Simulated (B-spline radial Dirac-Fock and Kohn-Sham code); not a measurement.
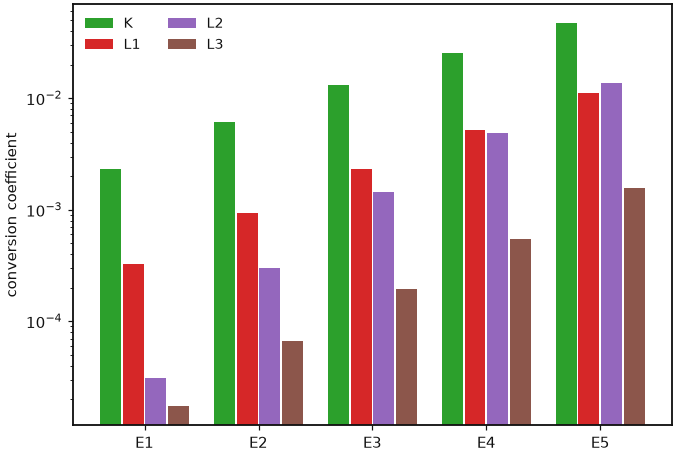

**Figure.** Internal conversion coefficients by shell for electric multipoles at a transition energy of 1050 keV (K and L shells). The figure is for francium (Z = 87). Method: a Dirac–Hartree–Slater potential of the neutral atom, no hole, surface-current nucleus (computed with a B-spline radial code).

What can be read from it?

The shells shown sum to 0.00271 (E1), 0.00741 (E2), 0.0171 (E3), 0.0361 (E4), 0.0731 (E5). The largest bar is K for E1, K for E2, K for E3, K for E4, K for E5.
